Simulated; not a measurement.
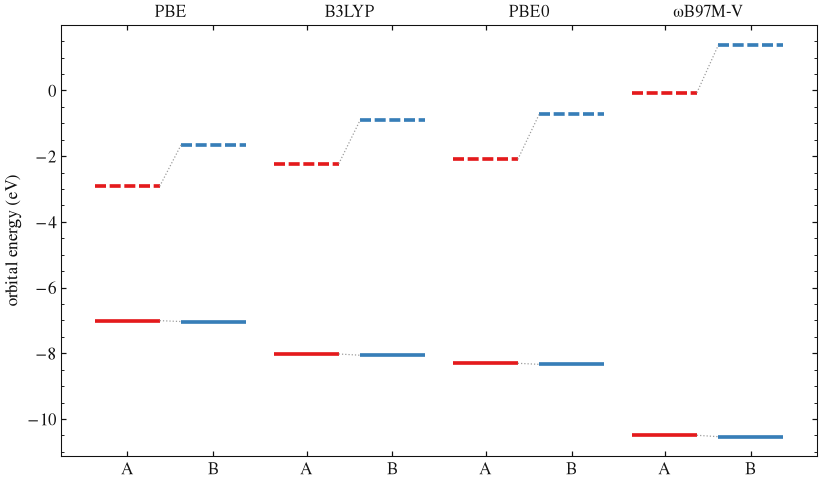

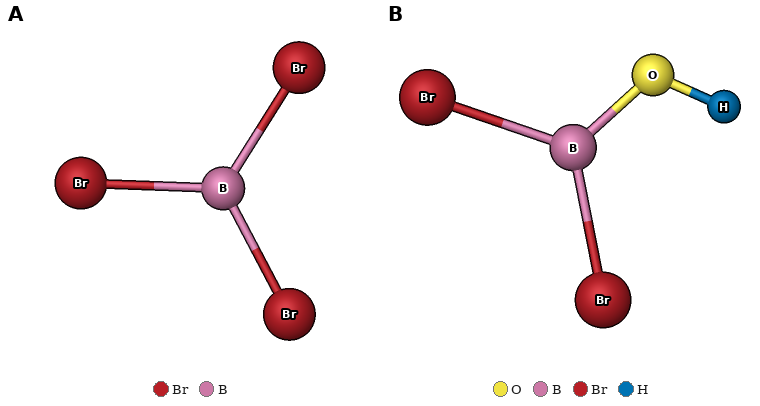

One change: A, BBr₃ (SMILES BrB(Br)Br), becomes B, BHOBr₂ (SMILES OB(Br)Br). Br on B is replaced by OH. HOMO (solid) and LUMO (dashed) computed in def2-TZVPP at PBE0-D4/def2-TZVP geometries, both minima by their frequencies, gas phase. Empty levels above zero depend strongly on the basis.

What does the change do to HOMO and LUMO?

PBE: the HOMO falls by 0.03 eV, the LUMO rises by 1.27 eV, and the separation goes from 4.09 to 5.38 eV. B3LYP: the HOMO falls by 0.04 eV, the LUMO rises by 1.34 eV, and the separation goes from 5.79 to 7.16 eV. PBE0: the HOMO falls by 0.03 eV, the LUMO rises by 1.38 eV, and the separation goes from 6.21 to 7.62 eV. ωB97M-V: the HOMO falls by 0.04 eV, the LUMO rises by 1.45 eV, and the separation goes from 10.43 to 11.92 eV.

Do the functionals agree on the effect?

They agree on the direction for both levels; the HOMO shift lies between −0.04 and −0.03 eV and the LUMO shift between 1.27 and 1.45 eV, while the separations themselves differ by up to 6.5 eV between functionals.
